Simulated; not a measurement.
# Dielectric response of SiC (10-10) films, part 3 of 5

Wanted: ε of wurtzite SiC (10-10) by finite fields on slabs, and the band edges against the vacuum where run.

Plane-wave DFT, r2SCAN, built-in PAW (set soft_1); PAW set soft_1 (the session's first sound run).

So far, gap on the k-mesh (eV): step 2 (relaxation, 12 atoms, units 3) 1.65; step 4 (applied field, field 0.05 V/Å) 1.64; step 5 (applied field, field -0.05 V/Å) 1.64; step 7 (field 0.05 V/Å, other threshold, other force threshold) 1.64; step 8 (field -0.05 V/Å, other threshold, other force threshold) 1.64.

### 9. Response with the atoms relaxed, 12 atoms, units 3

This step: plane-wave DFT, r2SCAN, built-in PAW (set soft_1); response to a field along the normal, atoms relaxed; PAW set soft_1.

The two relaxed runs give the static response.

This step gave:

| Quantity | Value |
| --- | --- |
| equivalent conductor thickness p/(ε₀AE) | 8.072 Å |

Local field over the applied field, running mean. From the potentials at -0.05 and 0.05 V/Å; running mean over 2.667 Å, taken twice. Local field over applied field against z:

```tsv
z (Å)	local field over applied field
5	0.988
6	0.930
7	0.765
8	0.480
9	0.226
10	0.0849
11	0.0654
12	0.0648
13	0.0650
14	0.0767
15	0.184
16	0.415
17	0.708
18	0.903
19	0.982
20	0.994
```

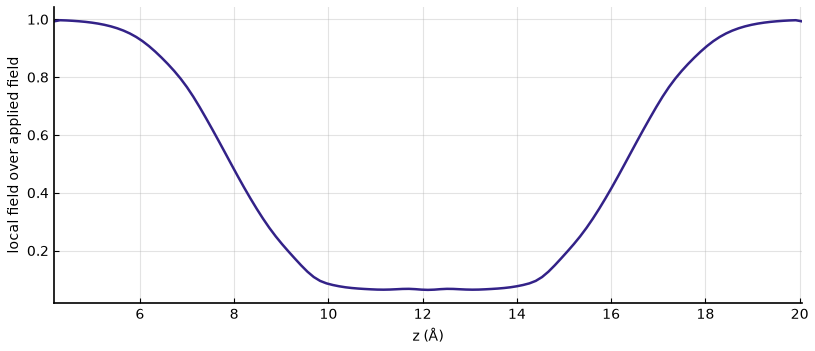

Local field over applied field against z.

The induced dipole is that of a conductor 8.07 Å thick.

### 10. Relaxing the film, 16 atoms, units 4

This step: plane-wave DFT, r2SCAN, built-in PAW (set soft_1); PAW set soft_1.

System of this step: SiC (10-10), 4 units. The cell holds 16 atoms: 8 Si and 8 C. Cell: a = 3.080 Å, b = 5.050 Å, c = 26.891 Å, α = 90.0°, β = 90.0°, γ = 90.0°. It derives from SiC (wurtzite SiC). Vacuum lies along c.

The next thickness, treated alike, so that differences show the interior and the faces cancel.

Contents of input.yaml:

```yaml
crystal:
  lattice:
    - [3.08, 0.0, 0.0]
    - [0.0, 5.05, 0.0]
    - [0.0, 0.0, 26.8911941455]
  atoms:
    - { symbol: Si, position: [0.0, 0.0, 0.3346820506] }
    - { symbol: C, position: [0.0, 0.375, 0.3346820506] }
    - { symbol: Si, position: [0.5, 0.5, 0.3677456405] }
    - { symbol: C, position: [0.5, 0.875, 0.3677456405] }
    - { symbol: Si, position: [0.5, 0.0, 0.4338728202] }
    - { symbol: C, position: [0.5, 0.375, 0.4338728202] }
    - { symbol: Si, position: [0.0, 0.5, 0.4669364101] }
    - { symbol: C, position: [0.0, 0.875, 0.4669364101] }
    - { symbol: Si, position: [0.0, 0.0, 0.5330635899] }
    - { symbol: C, position: [0.0, 0.375, 0.5330635899] }
    - { symbol: Si, position: [0.5, 0.5, 0.5661271798] }
    - { symbol: C, position: [0.5, 0.875, 0.5661271798] }
    - { symbol: Si, position: [0.5, 0.0, 0.6322543595] }
    - { symbol: C, position: [0.5, 0.375, 0.6322543595] }
    - { symbol: Si, position: [0.0, 0.5, 0.6653179494] }
    - { symbol: C, position: [0.0, 0.875, 0.6653179494] }
kpoints:
  mp_grid: { grid: [8, 6, 1] }
hamiltonian:
  xc: r2scan
  pseudopotentials: { kind: paw, paw: { folder: soft_1 } }
scf:
  occupations: { method: fixed }
  convergence: { dr2_threshold: 1.0e-09 }
efield:
  axis: 3
  dipole_correction: true
  ramp_position: 0.97
  ramp_width: 0.06
relax:
  f_tol: 0.003
  max_steps: 100
output:
  write_potential: true
  write_density: true
  volumetric_format: npy
```

The run is started by

```console
$ dft run input.yaml --threads 4 --pin off --max-ram 8192MiB --backend cpu --events-out ev --progress --plain --runs-dir out
```

Numbers of over 12 decimals in the logs are rounded to 6 here.

The log of the run:

```text
[...]
Crystal: 16 atoms, lattice volume = 418.266 Å³
Basis set: ecut = 500 eV, 10671 PW (Γ), exchange–correlation on 96×160×800 points (64 copies of the dense FFT grid, shifted against one another)
Bands: 48, of which v1, the nominal top of the filled ones, is band 32 counted from 1 (31 counted from 0)
Symmetry: 2 space group operations
[...]
- { symbol: C, position: [0.0, 0.376531, 0.533451] }
    - { symbol: Si, position: [0.5, 0.504303, 0.565290] }
    - { symbol: C, position: [0.5, 0.877871777919, 0.565647] }
    - { symbol: Si, position: [0.5, -0.0095287, 0.634645] }
    - { symbol: C, position: [0.5, 0.364679, 0.633514] }
    - { symbol: Si, position: [0.0, 0.522672, 0.655879] }
    - { symbol: C, position: [0.0, 0.863268, 0.661423] }
[key lines of the parts left out:]
SCF converged after 2 iterations
Free energy (F): -7125.548408 eV
Fermi energy:    0.363485 eV
Dipole field:    D = 0.000000 V/Å  (p = 0.000000 e·Å, saw-weighted, corrected)
Work function:   Φ+ = 5.6672 eV   Φ− = 5.6672 eV
```

The job ended after 99 s (4 threads of Intel Xeon Platinum 8488C (Sapphire Rapids), shared host; peak memory 1.8 GiB).

Relaxation path:

```tsv
step	energy less that of the first step (eV)	largest force component (eV/Å)
1	0.0000	2.6102
2	-1.0574	1.7379
3	-1.3478	1.9988
4	-1.4545	0.1099
5	-1.4576	0.0425
6	-1.4580	0.0061
7	-1.4580	0.0017
```

The run keeps the 2 symmetry operations that it works with, so distortions that break them were not tested.

The atoms that moved most (Å):

```tsv
atom	dx	dy	dz	length
Si1	0.000	0.114	0.254	0.278
Si15	0.000	0.114	-0.254	0.278
C2	0.000	-0.059	0.105	0.120
C16	0.000	-0.059	-0.105	0.120
Si13	0.000	-0.048	0.064	0.080
Si3	0.000	-0.048	-0.064	0.080
C14	0.000	-0.052	0.034	0.062
C4	0.000	-0.052	-0.034	0.062
```

The relaxation took 7 steps and lowered the energy by 1.5 eV; the largest force on the free atoms ends at 0.0017 eV/Å.

The gap is 1.73 eV, with the valence edge 5.67 eV and the conduction edge 3.94 eV under the upper vacuum level.

### 11. Single point on the relaxed film, 16 atoms, units 4

The next thickness, treated alike, so that differences show the interior and the faces cancel.

Contents of input.yaml:

```yaml
crystal:
  lattice:
    - [3.08, 0.0, 0.0]
    - [0.0, 5.05, 0.0]
    - [0.0, 0.0, 26.8911941455]
  atoms:
    - { symbol: Si, position: [0.0, 0.0226715152, 0.3441208018] }
    - { symbol: C, position: [0.0, 0.3632677853, 0.3385768339] }
    - { symbol: Si, position: [0.5, 0.4904713051, 0.3653547117] }
    - { symbol: C, position: [0.5, 0.8646792693, 0.3664857779] }
    - { symbol: Si, position: [0.5, 0.0043031113, 0.4347104988] }
    - { symbol: C, position: [0.5, 0.3778717785, 0.4343531335] }
    - { symbol: Si, position: [0.0, 0.5002038611, 0.4666880199] }
    - { symbol: C, position: [0.0, 0.8765313777, 0.4665488866] }
    - { symbol: Si, position: [0.0, 0.000203861, 0.5333119802] }
    - { symbol: C, position: [0.0, 0.3765313771, 0.5334511131] }
    - { symbol: Si, position: [0.5, 0.5043031105, 0.5652895012] }
    - { symbol: C, position: [0.5, 0.8778717779, 0.5656468664] }
    - { symbol: Si, position: [0.5, -0.0095286959, 0.6346452886] }
    - { symbol: C, position: [0.5, 0.3646792678, 0.633514222] }
    - { symbol: Si, position: [0.0, 0.522671514, 0.6558791982] }
    - { symbol: C, position: [0.0, 0.8632677841, 0.6614231663] }
kpoints:
  mp_grid: { grid: [8, 6, 1] }
hamiltonian:
  xc: r2scan
  pseudopotentials: { kind: paw, paw: { folder: soft_1 } }
scf:
  occupations: { method: fixed }
  convergence: { dr2_threshold: 1.0e-09 }
efield:
  axis: 3
  dipole_correction: true
  ramp_position: 0.97
  ramp_width: 0.06
output:
  eigenvalues: true
  write_potential: true
  write_density: true
  volumetric_format: npy
  elf: true
```

The log of the run:

```text
[...]
Crystal: 16 atoms, lattice volume = 418.266 Å³
Basis set: ecut = 500 eV, 10671 PW (Γ), exchange–correlation on 96×160×800 points (64 copies of the dense FFT grid, shifted against one another)
Bands: 48, of which v1, the nominal top of the filled ones, is band 32 counted from 1 (31 counted from 0)
Symmetry: 2 space group operations
[...]
k-point 1: bands = [... 28 lower, -0.4673, -0.1827, 0.0085, 0.2238, 3.1995, 3.3338, 3.6762, 4.1757, ... 12 higher]
  k-point 2: bands = [... 28 lower, -0.7905, -0.3239, -0.1901, 0.1321, 3.0103, 3.0781, 3.9664, 3.9919, ... 12 higher]
  k-point 19: bands = [... 28 lower, -1.8465, -1.8465, -0.0134, -0.0134, 2.1035, 2.1035, 4.4416, 4.4416, ... 12 higher]
[key lines of the parts left out:]
SCF converged after 13 iterations
Free energy (F): -7125.548408 eV
Fermi energy:    0.363461 eV
Dipole field:    D = -0.000000 V/Å  (p = -0.000001 e·Å, saw-weighted, corrected)
Work function:   Φ+ = 5.6672 eV   Φ− = 5.6672 eV
```

Elapsed: 23 s, on 4 threads; peak memory 1.8 GiB; 87 s of CPU time.

The gap is 1.73 eV, with the valence edge 5.67 eV and the conduction edge 3.94 eV under the upper vacuum level.

### 12. Single point, 16 atoms, units 4, field 0.05 V/Å

input.yaml, as its differences from that of step 11:

```diff
@@ -29,3 +29,3 @@
   occupations: { method: fixed }
-  convergence: { dr2_threshold: 1.0e-09 }
+  convergence: { dr2_threshold: 1.0e-10 }
 efield:
@@ -33,6 +33,6 @@
   dipole_correction: true
-  ramp_position: 0.97
-  ramp_width: 0.06
+  ramp_position: 0.9403
+  ramp_width: 0.1194
+  amplitude: 0.05
 output:
-  eigenvalues: true
   write_potential: true
@@ -40,2 +40 @@
   volumetric_format: npy
-  elf: true
```

The log of the run:

```text
[...]
Crystal: 16 atoms, lattice volume = 418.266 Å³
Basis set: ecut = 500 eV, 10671 PW (Γ), exchange–correlation on 96×160×800 points (64 copies of the dense FFT grid, shifted against one another)
Bands: 48, of which v1, the nominal top of the filled ones, is band 32 counted from 1 (31 counted from 0)
Symmetry: 2 space group operations
k-points: 20 of 48 (time reversal used)
[...]
k-point 0: bands = [... 28 lower, -0.2179, -0.0265, 0.1413, 0.3621, 3.2178, 3.4162, 3.6369, 4.3359, ... 12 higher]
  k-point 1: bands = [... 28 lower, -0.4675, -0.1842, 0.0089, 0.2252, 3.1912, 3.3416, 3.6759, 4.1756, ... 12 higher]
  k-point 2: bands = [... 28 lower, -0.7907, -0.3235, -0.1919, 0.1338, 2.9957, 3.0923, 3.9645, 3.9932, ... 12 higher]
  k-point 19: bands = [... 28 lower, -1.8571, -1.8360, -0.0411, 0.0141, 2.0763, 2.1306, 4.4392, 4.4434, ... 12 higher]
[key lines of the parts left out:]
SCF converged after 14 iterations
Free energy (F): -7125.549478 eV
Fermi energy:    0.365202 eV
Dipole field:    D = 0.018524 V/Å  (p = 0.042818 e·Å, saw-weighted, corrected)
```

Elapsed: 23 s, on 4 threads; peak memory 1.8 GiB; 90 s of CPU time.

The dipole is 0.0428 e·Å, and the gap on the mesh 1.711 eV.

### 13. Single point, 16 atoms, units 4, field -0.05 V/Å

input.yaml, as its differences from that of step 12:

```diff
@@ -35,3 +35,3 @@
   ramp_width: 0.1194
-  amplitude: 0.05
+  amplitude: -0.05
 output:
```

The log of the run:

```text
[...]
Crystal: 16 atoms, lattice volume = 418.266 Å³
Basis set: ecut = 500 eV, 10671 PW (Γ), exchange–correlation on 96×160×800 points (64 copies of the dense FFT grid, shifted against one another)
Bands: 48, of which v1, the nominal top of the filled ones, is band 32 counted from 1 (31 counted from 0)
Symmetry: 2 space group operations
k-points: 20 of 48 (time reversal used)
[...]
k-point 0: bands = [... 28 lower, -0.2179, -0.0265, 0.1413, 0.3621, 3.2178, 3.4162, 3.6369, 4.3359, ... 12 higher]
  k-point 1: bands = [... 28 lower, -0.4675, -0.1842, 0.0089, 0.2252, 3.1912, 3.3416, 3.6759, 4.1756, ... 12 higher]
  k-point 2: bands = [... 28 lower, -0.7907, -0.3235, -0.1919, 0.1338, 2.9957, 3.0923, 3.9645, 3.9932, ... 12 higher]
  k-point 19: bands = [... 28 lower, -1.8571, -1.8360, -0.0411, 0.0141, 2.0763, 2.1306, 4.4392, 4.4434, ... 12 higher]
[key lines of the parts left out:]
SCF converged after 14 iterations
Free energy (F): -7125.549478 eV
Fermi energy:    0.365202 eV
Dipole field:    D = -0.018524 V/Å  (p = -0.042818 e·Å, saw-weighted, corrected)
```

It took 23 s on 4 threads; peak memory 1.8 GiB.

The dipole is -0.0428 e·Å, and the gap on the mesh 1.711 eV.

### 14. Response with the atoms held, 16 atoms, units 4

This step: plane-wave DFT, r2SCAN, built-in PAW (set soft_1); response to a field along the normal, atoms held; PAW set soft_1.

Local field over the applied field, running mean. From the potentials at -0.05 and 0.05 V/Å; running mean over 2.667 Å, taken twice. Local field over applied field against z:

```tsv
z (Å)	local field over applied field
6	0.928
8	0.504
10	0.142
12	0.128
14	0.134
16	0.120
18	0.285
20	0.788
22	0.989
```

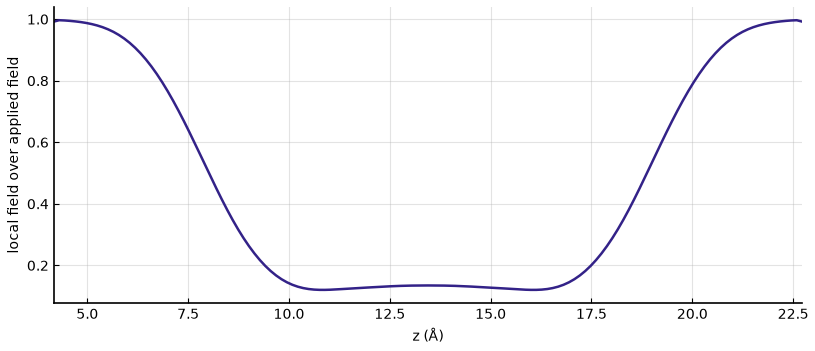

Local field over applied field against z.

The induced dipole is that of a conductor 9.96 Å thick.

### 15. Relaxation, 24 atoms, units 6

This step: plane-wave DFT, r2SCAN, built-in PAW (set soft_1); PAW set soft_1.

System of this step: SiC (10-10), 6 units. The cell holds 24 atoms: 12 Si and 12 C. Its edges and angles: a = 3.080 Å, b = 5.050 Å, c = 32.226 Å, α = 90.0°, β = 90.0°, γ = 90.0°. It derives from SiC (wurtzite SiC). Vacuum lies along c.

The next thickness, treated alike, so that differences show the interior and the faces cancel.

Contents of input.yaml:

```yaml
crystal:
  lattice:
    - [3.08, 0.0, 0.0]
    - [0.0, 5.05, 0.0]
    - [0.0, 0.0, 32.2259106328]
  atoms:
    - { symbol: Si, position: [0.0, 0.0, 0.2792783764] }
    - { symbol: C, position: [0.0, 0.375, 0.2792783764] }
    - { symbol: Si, position: [0.5, 0.5, 0.3068685794] }
    - { symbol: C, position: [0.5, 0.875, 0.3068685794] }
    - { symbol: Si, position: [0.5, 0.0, 0.3620489853] }
    - { symbol: C, position: [0.5, 0.375, 0.3620489853] }
    - { symbol: Si, position: [0.0, 0.5, 0.3896391882] }
    - { symbol: C, position: [0.0, 0.875, 0.3896391882] }
    - { symbol: Si, position: [0.0, 0.0, 0.4448195941] }
    - { symbol: C, position: [0.0, 0.375, 0.4448195941] }
    - { symbol: Si, position: [0.5, 0.5, 0.4724097971] }
    - { symbol: C, position: [0.5, 0.875, 0.4724097971] }
    - { symbol: Si, position: [0.5, 0.0, 0.5275902029] }
    - { symbol: C, position: [0.5, 0.375, 0.5275902029] }
    - { symbol: Si, position: [0.0, 0.5, 0.5551804059] }
    - { symbol: C, position: [0.0, 0.875, 0.5551804059] }
    - { symbol: Si, position: [0.0, 0.0, 0.6103608118] }
    - { symbol: C, position: [0.0, 0.375, 0.6103608118] }
    - { symbol: Si, position: [0.5, 0.5, 0.6379510147] }
    - { symbol: C, position: [0.5, 0.875, 0.6379510147] }
    - { symbol: Si, position: [0.5, 0.0, 0.6931314206] }
    - { symbol: C, position: [0.5, 0.375, 0.6931314206] }
    - { symbol: Si, position: [0.0, 0.5, 0.7207216236] }
    - { symbol: C, position: [0.0, 0.875, 0.7207216236] }
kpoints:
  mp_grid: { grid: [8, 6, 1] }
hamiltonian:
  xc: r2scan
  pseudopotentials: { kind: paw, paw: { folder: soft_1 } }
scf:
  occupations: { method: fixed }
  convergence: { dr2_threshold: 1.0e-09 }
efield:
  axis: 3
  dipole_correction: true
  ramp_position: 0.97
  ramp_width: 0.06
relax:
  f_tol: 0.003
  max_steps: 100
output:
  write_potential: true
  write_density: true
  volumetric_format: npy
```

The log of the run:

```text
[...]
Crystal: 24 atoms, lattice volume = 501.242 Å³
Basis set: ecut = 500 eV, 12789 PW (Γ), exchange–correlation on 96×160×960 points (64 copies of the dense FFT grid, shifted against one another)
Bands: 72, of which v1, the nominal top of the filled ones, is band 48 counted from 1 (47 counted from 0)
Symmetry: 2 space group operations
[...]
- { symbol: Si, position: [0.0, -0.00115124, 0.610335] }
    - { symbol: C, position: [0.0, 0.375789, 0.610414] }
    - { symbol: Si, position: [0.5, 0.503972, 0.637108] }
    - { symbol: C, position: [0.5, 0.877361, 0.637491] }
    - { symbol: Si, position: [0.5, -0.010479, 0.694972] }
    - { symbol: C, position: [0.5, 0.363862, 0.693964] }
    - { symbol: Si, position: [0.0, 0.521849, 0.712705] }
    - { symbol: C, position: [0.0, 0.862409, 0.717371] }
[key lines of the parts left out:]
SCF converged after 2 iterations
Free energy (F): -10690.826025 eV
Fermi energy:    1.801227 eV
Dipole field:    D = 0.000000 V/Å  (p = 0.000000 e·Å, saw-weighted, corrected)
Work function:   Φ+ = 5.7626 eV   Φ− = 5.7626 eV
```

Elapsed: 3.1 min, on 4 threads; peak memory 2.6 GiB; 12 min of CPU time.

The steps of the relaxation:

```tsv
step	energy less that of the first step (eV)	largest force component (eV/Å)
1	0.0000	2.6120
2	-1.0554	1.7399
3	-1.3435	1.9830
4	-1.4447	0.2146
5	-1.4508	0.0388
6	-1.4511	0.0173
7	-1.4512	0.0040
8	-1.4512	0.0003
```

Forces are held to the 2 operations that the run works with; a distortion that breaks them can't arise in this run.

The atoms that moved most (Å):

```tsv
atom	dx	dy	dz	length
Si1	0.000	0.110	0.258	0.281
Si23	0.000	0.110	-0.258	0.281
C24	0.000	-0.064	-0.108	0.125
C2	0.000	-0.064	0.108	0.125
Si21	0.000	-0.053	0.059	0.079
Si3	0.000	-0.053	-0.059	0.079
C22	0.000	-0.056	0.027	0.062
C4	0.000	-0.056	-0.027	0.062
```

Running mean over 2.667 Å of the planar mean; the ramp of the sawtooth is left out. Electron's electrostatic potential energy less the highest filled level against z:

```tsv
z (Å)	electron's electrostatic potential energy less the highest filled level (eV)
4	5.76
6	5.73
8	0.990
10	-7.01
12	-6.63
14	-6.68
16	-6.71
18	-6.67
20	-6.66
22	-7.19
24	-0.620
26	5.71
28	5.76
```

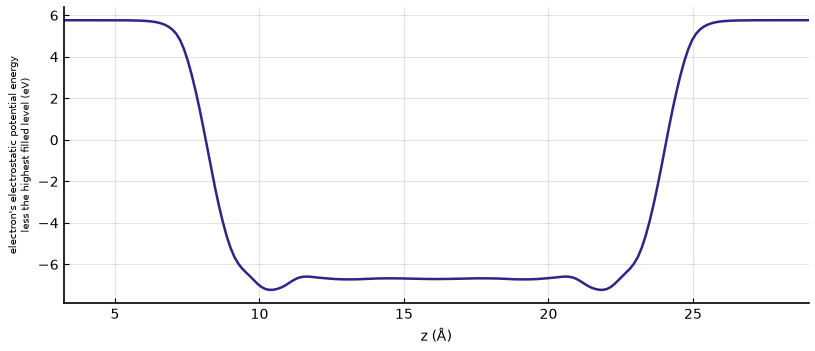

Electron's electrostatic potential energy less the highest filled level, plotted against z.

The relaxation took 8 steps and lowered the energy by 1.5 eV; the largest force on the free atoms ends at 3.0e-4 eV/Å.

The gap is 1.81 eV, with the valence edge 5.76 eV and the conduction edge 3.95 eV under the upper vacuum level.

### 16. Side by side

Times are for 4 threads of Intel Xeon Platinum 8488C (Sapphire Rapids), shared host. Results by setting:

```tsv
no.	units	gap by band count (eV)	ionisation energy, upper face (eV)	electron affinity, upper face (eV)	time	memory (GiB)
1	3	1.654	5.544	3.890	79 s	1.6
2	4	1.729	5.667	3.938	99 s	1.8
3	6	1.810	5.763	3.952	3.1 min	2.6
```

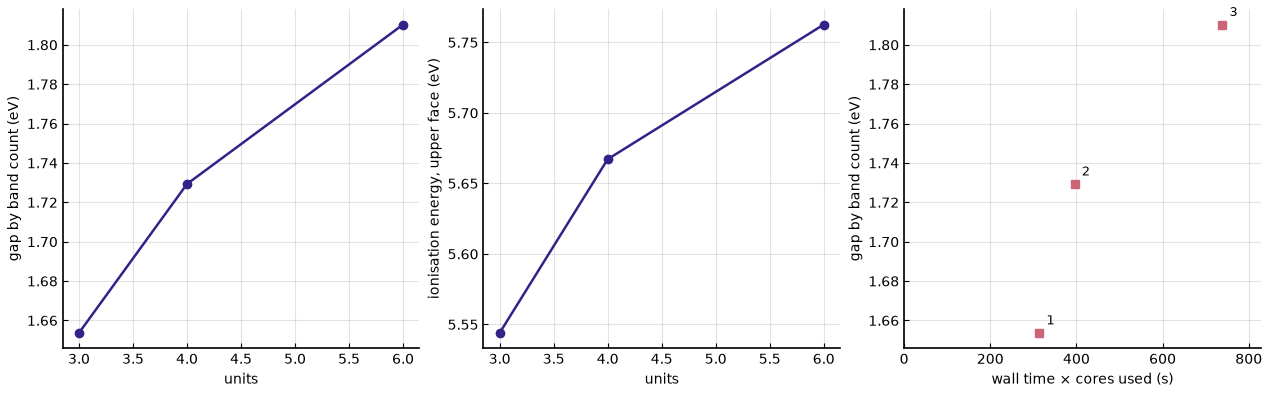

The series as plots; the last panel sets the first result against cost, with the runs numbered as in the table.

The valence density, planar mean (3) oscillates, so the rows of the table below give means over windows of 1 Å about each position, cut where the curve ends. Its maxima inside the range that stand out by 2 % of the span (Å: e/Å³): 9.6: 0.587, 12.1: 0.553, 14.7: 0.587. Its minima: 10.8: 0.237, 13.5: 0.237.

The runs together. Table of valence density, planar mean by z; means over each step:

```tsv
z (Å)	3 (e/Å³)	4 (e/Å³)	6 (e/Å³)
5	1.9e-5	1.9e-5	1.9e-5
6	3.1e-4	3.1e-4	3.1e-4
7	0.00509	0.00515	0.00512
8	0.0772	0.0772	0.0767
9	0.434	0.431	0.429
10	0.445	0.445	0.447
11	0.283	0.284	0.285
12	0.503	0.500	0.497
13	0.323	0.328	0.331
14	0.373	0.354	0.353
15	0.503	0.487	0.485
16	0.131	0.275	0.282
17	0.00958	0.476	0.441
18	5.7e-4	0.388	0.412
19	3.5e-5	0.0592	0.292
20	2.2e-6	0.00379	0.498
21	0	2.3e-4	0.324
22	0	1.4e-5	0.376
23	0	9.4e-7	0.498
24	0	0	0.186
```

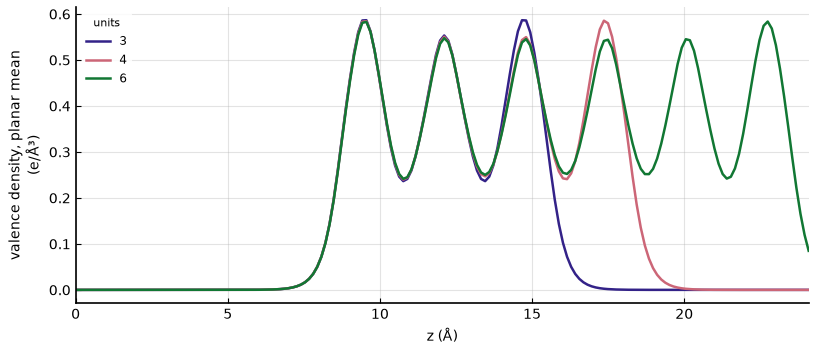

Valence density, planar mean against z.

(Continued in part 4 of 5.)

[Logs are printed without paths, hosts, clocks, repeated set-up lines and the standing remarks that a program may print on its own settings, such as how far it seeks lower states.]

[Hosts, paths, dates, database ids (printed as entryN), source tags and the programs' standing remarks are cut or masked in the printed files.]

[Maps of the electrostatic potential energy from the program leave out the sawtooth potential of an applied field or a dipole correction, so their vacuum need not be flat; planar profiles and work functions include it.]
